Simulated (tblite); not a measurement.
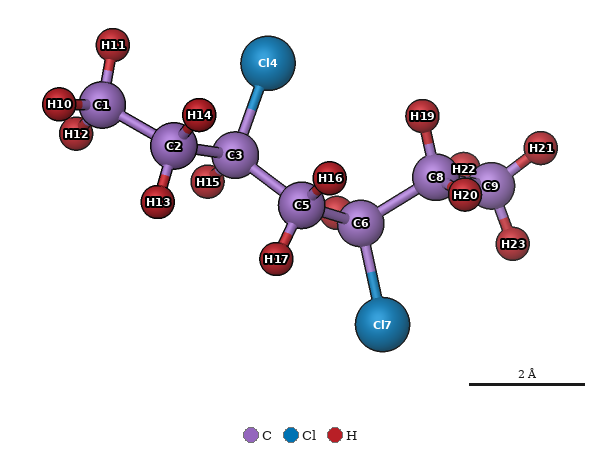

Fig. 1: The input geometry (ball-and-stick view, seen at a tilt; atoms are numbered from 1 in the order of the input). Bond lengths as drawn: C–C 1.51 to 1.55 Å, C–Cl 1.79 to 1.80 Å and C–H 1.08 to 1.11 Å.

## Geometry relaxation of C$_{7}$H$_{14}$Cl$_{2}$ (part 1 of 2)

The run: geometry relaxation of C$_{7}$H$_{14}$Cl$_{2}$. Method and program: GFN2-xTB geometry optimisation, gas phase (tblite 0.8.0).

## The program's output
```
step      E/eV     max force
  0    -850.24572    0.908
  1    -850.28552    0.344
  2    -850.29531    0.219
  3    -850.30443    0.147
  4    -850.30777    0.139
  5    -850.31091    0.131
  6    -850.31287    0.119
  7    -850.31458    0.091
  8    -850.31600    0.083
  9    -850.31725    0.079
 10    -850.31827    0.065
 11    -850.31925    0.076
 12    -850.32031    0.078
 13    -850.32137    0.065
 14    -850.32224    0.062
 15    -850.32289    0.055
 16    -850.32345    0.052
 17    -850.32392    0.039
 18    -850.32392    0.039
 19    -850.32411    0.035
 20    -850.32442    0.030
 21    -850.32457    0.029
 22    -850.32503    0.039
 23    -850.32537    0.038
 24    -850.32566    0.029
 25    -850.32587    0.035
 26    -850.32610    0.035
 27    -850.32634    0.035
 28    -850.32658    0.029
 29    -850.32679    0.029
 30    -850.32701    0.033
 31    -850.32725    0.032
 32    -850.32748    0.035
 33    -850.32771    0.029
 34    -850.32796    0.039
 35    -850.32824    0.046
 36    -850.32850    0.039
 37    -850.32869    0.030
 38    -850.32881    0.021
 39    -850.32889    0.021
 40    -850.32896    0.016
 41    -850.32901    0.022
 42    -850.32906    0.024
 43    -850.32912    0.020
 44    -850.32919    0.017
 45    -850.32925    0.018
 46    -850.32930    0.016
 47    -850.32935    0.016
 48    -850.32942    0.019
 49    -850.32949    0.022
 50    -850.32956    0.022
 51    -850.32965    0.020
 52    -850.32975    0.021
 53    -850.32986    0.022
 54    -850.32995    0.023
 55    -850.33005    0.024
 56    -850.33016    0.023
 57    -850.33028    0.026
 58    -850.33038    0.022
 59    -850.33044    0.019
 60    -850.33049    0.018
 61    -850.33054    0.017
 62    -850.33059    0.017
 63    -850.33064    0.013
 64    -850.33068    0.014
 65    -850.33071    0.012
 66    -850.33075    0.015
 67    -850.33078    0.014
 68    -850.33080    0.010
 69    -850.33082    0.009
 70    -850.33084    0.013
 71    -850.33087    0.012
 72    -850.33089    0.010
 73    -850.33090    0.009
 74    -850.33092    0.009
 75    -850.33094    0.011
 76    -850.33096    0.010
 77    -850.33098    0.008
 78    -850.33099    0.008
 79    -850.33100    0.007
 80    -850.33101    0.007
 81    -850.33102    0.009
 82    -850.33104    0.010
 83    -850.33106    0.009
 84    -850.33108    0.009
 85    -850.33109    0.007
 86    -850.33110    0.007
 87    -850.33111    0.007
 88    -850.33112    0.005
 89    -850.33112    0.004
 90    -850.33113    0.005
 91    -850.33113    0.005
 92    -850.33114    0.007
 93    -850.33115    0.008
 94    -850.33115    0.007
 95    -850.33116    0.006
 96    -850.33117    0.005
 97    -850.33117    0.005
 98    -850.33118    0.005
 99    -850.33118    0.004
100    -850.33119    0.005
101    -850.33119    0.004
102    -850.33119    0.005
103    -850.33120    0.004
104    -850.33120    0.003
```

## Trajectory as extended XYZ (Å, eV, eV/Å), 12 frames, from step=0 to step=104
```
23
Properties=species:S:1:pos:R:3:forces:R:3 step=0 energy=-850.24572
C    -3.6819    0.5498   -0.0638   -0.8560   0.2950   0.0650
C    -2.4986   -0.3839   -0.0133    0.4340  -0.2390   0.7220
C    -1.1331    0.3168   -0.1834   -0.5160  -0.2840  -0.5050
Cl   -0.8536    1.4690    1.1525    0.0210  -0.1220   0.0160
C    -0.0025   -0.7099   -0.2880   -0.0010  -0.0270  -0.0060
C     1.3664   -0.0771   -0.6040    0.2700  -0.2800   0.7540
Cl    2.1629   -1.0095   -1.9258   -0.0390   0.0880   0.1680
C     2.2984   -0.0529    0.6336   -0.2090  -0.2270  -0.0630
C     3.5865    0.7211    0.4093    0.0460   0.5990   0.1520
H    -4.6252   -0.0238   -0.0137    0.4570   0.1950  -0.0400
H    -3.7002    1.2539    0.7733    0.1720  -0.1230  -0.1650
H    -3.6964    1.1221   -0.9941    0.0540  -0.0630   0.1120
H    -2.6214   -1.1346   -0.7872    0.1810  -0.0550  -0.2930
H    -2.5068   -0.9363    0.9445    0.0720   0.2750  -0.2340
H    -1.1762    0.9300   -1.1008    0.1080  -0.1250   0.2500
H     0.0468   -1.3080    0.6343    0.0720   0.2520  -0.1720
H    -0.2777   -1.4050   -1.0913    0.0570   0.1560   0.0610
H     1.2495    0.9313   -0.9985   -0.0310   0.0550  -0.0090
H     1.7703    0.3996    1.4842   -0.1110  -0.0030  -0.3360
H     2.5463   -1.0805    0.9395   -0.1200   0.1520  -0.2370
H     4.1542    0.7727    1.3426   -0.1020  -0.0320  -0.1440
H     3.3661    1.7546    0.0993    0.0670  -0.3690   0.0740
H     4.2216    0.2664   -0.3391   -0.0260  -0.1190  -0.1690
23
Properties=species:S:1:pos:R:3:forces:R:3 step=9 energy=-850.31725
C    -3.6871    0.5551   -0.0606    0.0470   0.0050  -0.0090
C    -2.4925   -0.3930   -0.0052   -0.0480  -0.0020  -0.0240
C    -1.1474    0.3006   -0.2020   -0.0190  -0.0400  -0.0100
Cl   -0.8537    1.4319    1.1570    0.0100   0.0040   0.0020
C    -0.0035   -0.7084   -0.2889    0.0140   0.0310  -0.0250
C     1.3667   -0.0759   -0.5768    0.0080   0.0260   0.0270
Cl    2.1695   -1.0052   -1.8906    0.0110   0.0310  -0.0160
C     2.2865   -0.0545    0.6379    0.0270   0.0390   0.0160
C     3.5772    0.7275    0.4086   -0.0190  -0.0140  -0.0080
H    -4.6124   -0.0144   -0.0087    0.0260   0.0180   0.0210
H    -3.6675    1.2564    0.7694    0.0360  -0.0010   0.0020
H    -3.6860    1.1213   -0.9892    0.0120  -0.0030  -0.0140
H    -2.5942   -1.1351   -0.8017   -0.0010  -0.0130   0.0360
H    -2.4919   -0.9165    0.9527    0.0220  -0.0220  -0.0170
H    -1.1762    0.9204   -1.1032    0.0210   0.0140   0.0230
H     0.0460   -1.2825    0.6403   -0.0030   0.0120  -0.0650
H    -0.2518   -1.3967   -1.1000   -0.0030  -0.0270   0.0390
H     1.2468    0.9376   -0.9716   -0.0050  -0.0450  -0.0120
H     1.7297    0.4079    1.4561    0.0150  -0.0300   0.0190
H     2.5332   -1.0828    0.9151   -0.0540   0.0430   0.0380
H     4.1519    0.7693    1.3315   -0.0110  -0.0170  -0.0280
H     3.3609    1.7467    0.0959   -0.0270  -0.0050   0.0020
H     4.1912    0.2560   -0.3561   -0.0580  -0.0040   0.0040
23
Properties=species:S:1:pos:R:3:forces:R:3 step=18 energy=-850.32392
C    -3.6691    0.5589   -0.0611    0.0190  -0.0100   0.0040
C    -2.4867   -0.4023   -0.0106   -0.0280   0.0080  -0.0090
C    -1.1452    0.2944   -0.2094   -0.0040  -0.0340  -0.0020
Cl   -0.8508    1.4146    1.1593    0.0070   0.0150   0.0170
C    -0.0015   -0.7105   -0.2978    0.0150  -0.0070   0.0000
C     1.3632   -0.0690   -0.5739    0.0090   0.0090   0.0150
Cl    2.1842   -0.9844   -1.8855    0.0130  -0.0100  -0.0170
C     2.2692   -0.0466    0.6505    0.0220   0.0150   0.0010
C     3.5604    0.7263    0.4058   -0.0120  -0.0190   0.0030
H    -4.6008    0.0035    0.0087   -0.0030   0.0170   0.0150
H    -3.6239    1.2638    0.7653    0.0070   0.0060  -0.0170
H    -3.6709    1.1190   -0.9942    0.0060  -0.0180   0.0100
H    -2.5936   -1.1520   -0.7994   -0.0030   0.0320   0.0080
H    -2.4789   -0.9233    0.9491   -0.0040  -0.0020  -0.0150
H    -1.1712    0.9283   -1.1005   -0.0040  -0.0260  -0.0050
H     0.0474   -1.2794    0.6330    0.0000  -0.0220  -0.0100
H    -0.2421   -1.4102   -1.1007   -0.0140   0.0120  -0.0110
H     1.2421    0.9419   -0.9732   -0.0150  -0.0140   0.0230
H     1.7145    0.4149    1.4708    0.0050   0.0190  -0.0340
H     2.5049   -1.0750    0.9354   -0.0060   0.0220   0.0080
H     4.1543    0.7600    1.3161   -0.0040   0.0000  -0.0240
H     3.3420    1.7467    0.0961    0.0040  -0.0200   0.0230
H     4.1479    0.2461   -0.3739   -0.0090   0.0270   0.0180
23
Properties=species:S:1:pos:R:3:forces:R:3 step=28 energy=-850.32658
C    -3.6653    0.5644   -0.0573    0.0000  -0.0060   0.0010
C    -2.4904   -0.4050   -0.0078    0.0120   0.0080  -0.0120
C    -1.1445    0.2839   -0.2050    0.0120  -0.0010  -0.0010
Cl   -0.8465    1.4132    1.1566    0.0040  -0.0120   0.0090
C    -0.0009   -0.7213   -0.2994    0.0110  -0.0010  -0.0070
C     1.3629   -0.0739   -0.5719    0.0080  -0.0010  -0.0090
Cl    2.1877   -0.9806   -1.8879    0.0090  -0.0100  -0.0010
C     2.2699   -0.0417    0.6516   -0.0200   0.0100  -0.0020
C     3.5624    0.7286    0.4064   -0.0240  -0.0100   0.0070
H    -4.6008    0.0172    0.0263   -0.0050   0.0090   0.0130
H    -3.6109    1.2802    0.7590    0.0200  -0.0020  -0.0160
H    -3.6697    1.1104   -0.9986    0.0010  -0.0010   0.0150
H    -2.6000   -1.1429   -0.8064   -0.0130  -0.0130   0.0140
H    -2.4869   -0.9360    0.9467   -0.0040   0.0130  -0.0200
H    -1.1693    0.9115   -1.1008   -0.0080  -0.0040   0.0070
H     0.0504   -1.3057    0.6216   -0.0080   0.0010  -0.0060
H    -0.2467   -1.4062   -1.1137    0.0150  -0.0070  -0.0010
H     1.2332    0.9369   -0.9672   -0.0030   0.0030  -0.0020
H     1.7108    0.4370    1.4582    0.0080  -0.0040   0.0170
H     2.4999   -1.0665    0.9540   -0.0030   0.0280  -0.0060
H     4.1591    0.7527    1.3152   -0.0040   0.0030  -0.0200
H     3.3419    1.7523    0.1097    0.0170  -0.0170   0.0080
H     4.1488    0.2576   -0.3793   -0.0230   0.0130   0.0110
23
Properties=species:S:1:pos:R:3:forces:R:3 step=37 energy=-850.32869
C    -3.6569    0.5720   -0.0545    0.0050   0.0000   0.0060
C    -2.4935   -0.4115   -0.0120    0.0110   0.0060   0.0030
C    -1.1432    0.2693   -0.2084    0.0070   0.0000   0.0000
Cl   -0.8377    1.3886    1.1620   -0.0140  -0.0190  -0.0130
C     0.0014   -0.7340   -0.3104    0.0040   0.0030  -0.0030
C     1.3617   -0.0748   -0.5726    0.0010  -0.0020  -0.0020
Cl    2.2031   -0.9829   -1.8797    0.0020   0.0100   0.0280
C     2.2597   -0.0273    0.6575   -0.0080  -0.0070  -0.0090
C     3.5558    0.7355    0.4095   -0.0150  -0.0120   0.0040
H    -4.5987    0.0416    0.0611    0.0040   0.0090  -0.0010
H    -3.5704    1.2997    0.7482    0.0010   0.0030  -0.0030
H    -3.6735    1.1049   -1.0030   -0.0040  -0.0120   0.0050
H    -2.6144   -1.1502   -0.8083    0.0050   0.0060   0.0080
H    -2.4939   -0.9409    0.9428    0.0040  -0.0020  -0.0040
H    -1.1685    0.9030   -1.0998   -0.0020   0.0030   0.0080
H     0.0509   -1.3287    0.6041    0.0020   0.0080  -0.0020
H    -0.2357   -1.4120   -1.1332   -0.0090   0.0070   0.0010
H     1.2238    0.9326   -0.9742    0.0110  -0.0040  -0.0080
H     1.7008    0.4577    1.4610   -0.0040  -0.0070  -0.0220
H     2.4887   -1.0489    0.9696   -0.0010   0.0060   0.0000
H     4.1623    0.7413    1.3119   -0.0020   0.0070  -0.0150
H     3.3472    1.7655    0.1264   -0.0040  -0.0220   0.0060
H     4.1263    0.2651   -0.3879    0.0040   0.0190   0.0110
23
Properties=species:S:1:pos:R:3:forces:R:3 step=47 energy=-850.32935
C    -3.6519    0.5747   -0.0510    0.0020  -0.0030  -0.0010
C    -2.4924   -0.4134   -0.0117    0.0120   0.0020   0.0010
C    -1.1423    0.2668   -0.2094    0.0120   0.0060   0.0050
Cl   -0.8398    1.3781    1.1677    0.0050  -0.0060  -0.0120
C     0.0025   -0.7354   -0.3173    0.0000   0.0000   0.0020
C     1.3636   -0.0769   -0.5764   -0.0080  -0.0100  -0.0100
Cl    2.2160   -0.9901   -1.8716   -0.0140  -0.0030   0.0050
C     2.2545   -0.0260    0.6579   -0.0080  -0.0060  -0.0080
C     3.5503    0.7366    0.4114   -0.0040   0.0040   0.0050
H    -4.5956    0.0515    0.0778   -0.0030  -0.0030   0.0030
H    -3.5545    1.3104    0.7431    0.0020  -0.0030   0.0030
H    -3.6744    1.0980   -1.0044   -0.0050  -0.0020  -0.0040
H    -2.6165   -1.1515   -0.8078    0.0000   0.0060  -0.0020
H    -2.4904   -0.9445    0.9421   -0.0030   0.0040   0.0020
H    -1.1691    0.9052   -1.0973   -0.0010   0.0040   0.0070
H     0.0531   -1.3320    0.5958    0.0000  -0.0040  -0.0030
H    -0.2374   -1.4110   -1.1414    0.0030   0.0110  -0.0020
H     1.2288    0.9291   -0.9830    0.0050  -0.0090  -0.0060
H     1.6900    0.4620    1.4550    0.0060   0.0020  -0.0010
H     2.4805   -1.0462    0.9754    0.0070  -0.0040  -0.0010
H     4.1599    0.7400    1.3109   -0.0020   0.0080   0.0110
H     3.3380    1.7664    0.1332    0.0020   0.0090   0.0030
H     4.1222    0.2738   -0.3890   -0.0070  -0.0050   0.0030
```

The GFN2-xTB geometry optimisation behind this (23 atoms in its input) took 0.98 s of wall time on one thread of Arm Neoverse V1. The host was shared with other jobs, which can slow a run.
